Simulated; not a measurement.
# Calculations on ZrHBrClF₃

Part 1: Relaxation

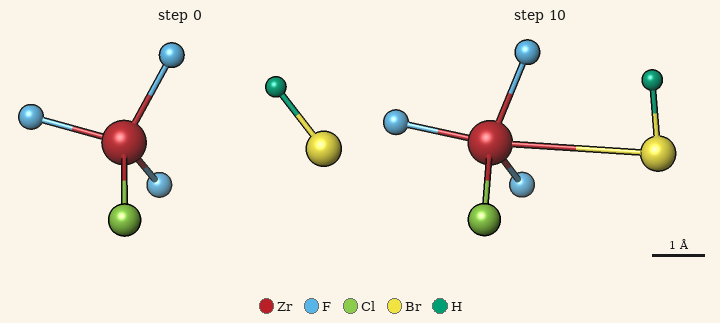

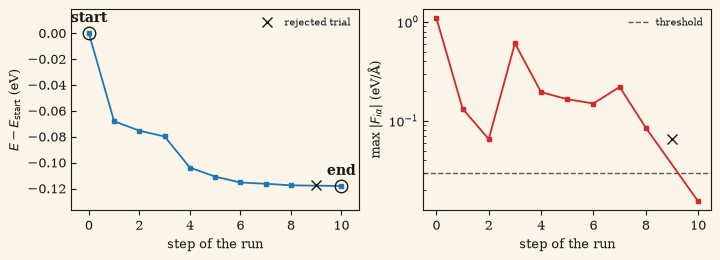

First and last geometry of a relaxation of ZrHBrClF3, with the history of the run. Style: ball-and-stick. Shown from a free direction.

The run was meant to prepare an end point of a later path (reaction) calculation, from a guessed geometry; whether the relaxed structure still is that end point isn't judged here.

All numbers below come from RKS PBE/def2-SVP. (no spin polarisation; force threshold 0.03 eV/Å; at most 50 steps)

Read the history and describe the run.

It converged. The energy falls by 0.118 eV in 9 accepted moves (10 points after the start). Largest force component: 1.1 eV/Å at the start, 0.015 eV/Å at the end. The line search rejected the trial step at point 9 of the run, counted from 0. The largest move after the best rigid fit is that of the Br atom, 0.51 Å. Largest moves by element: Br 0.51 Å, H 0.35 Å, F 0.14 Å, Zr 0.12 Å, Cl 0.03 Å. Near-neighbour distances that change, for instance: Br–Zr 3.898 → 3.278 Å, H–Zr 3.187 → 3.422 Å, Br–H 1.507 → 1.440 Å, F–Zr 1.955 → 1.923 Å. Among the angles between lasting bonds that change: F–Zr–Cl 109.0° → 104.1°, F–Zr–F 111.4° → 115.8°, F–Zr–F 106.4° → 102.7°. The run took 19 s on 4 threads of Arm Neoverse V2, on a shared host, peak memory 0.2 GiB.

Part 2: Relaxation

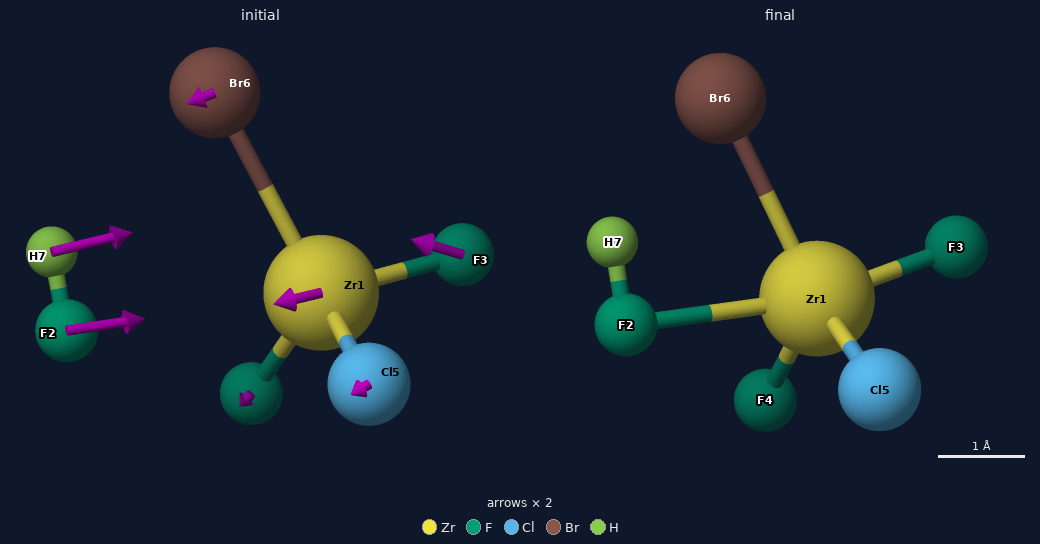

The structure of ZrHBrClF3 before (left) and after (right) a relaxation, at one scale. The purple arrows give the displacements, 2 times their true length.

Style: ball-and-stick. Shown at a tilt.

The run was meant to prepare an end point of a later path (reaction) calculation, from a guessed geometry; whether the relaxed structure still is that end point isn't judged here.

Method: RKS PBE/def2-SVP. Set-up: no spin polarisation; force threshold 0.03 eV/Å; at most 50 steps.

Describe what moved and what it gained.

Answer. After 8 accepted moves (9 points after the start) the energy has fallen by 0.390 eV. The largest force component goes from 1 to 0.017 eV/Å. The line search rejected the trial step at point 8 of the run, counted from 0. The atom that moves furthest after the best rigid fit is H7 (0.50 Å). Largest moves by element: H 0.50 Å, F 0.48 Å, Zr 0.30 Å, Br 0.18 Å, Cl 0.13 Å. Near-neighbour distances that change, for instance: Zr1–F2 3.167 → 2.387 Å, Zr1–H7 3.335 → 2.603 Å, Br6–H7 2.746 → 2.173 Å, Zr1–Br6 2.664 → 2.605 Å. New bonds form, among them: Zr1–F2 (3.17 → 2.39 Å). Bond angles that change, for instance: F3–Zr1–Br6 104.6° → 97.1°, F4–Zr1–Br6 115.1° → 119.3°, Cl5–Zr1–Br6 113.9° → 117.5°. The run took 17 s on 4 threads of Arm Neoverse V2 (shared host), peak memory 0.21 GiB.

Limits of the set-up: the start holds two separate molecules, 2.7 Å apart at their closest, whose relative position is a soft coordinate and is computed without a dispersion correction.

Part 3: Path

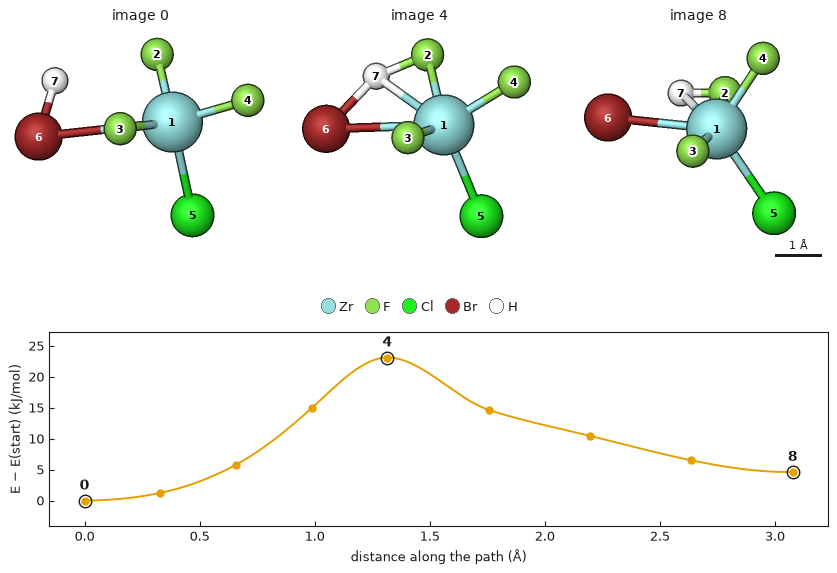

A nudged-elastic-band calculation for ZrHBrClF3. Images are numbered from 0 (start) to 8 (end). The picture is a ball-and-stick view, seen at a tilt.

Theory: RKS PBE/def2-SVP. Set-up: 7 movable images; climbing image; force threshold 0.03 eV/Å; iteration limit 60; starting path through a guess of the saddle point.

### Read off the barrier and say what moves.

The highest point, image 4, lies 23.1 kJ/mol above the start and 18.5 kJ/mol above the end; the end is at +4.6 kJ/mol relative to the start. A hydrogen atom shifts from one atom to another. Breaking: Br6–H7 (1.44 → 1.65 at the top → 2.17 Å). Forming: F2–H7 (2.49 → 1.24 at the top → 0.98 Å). The band converged in 15 iterations, with a climbing image at the top.
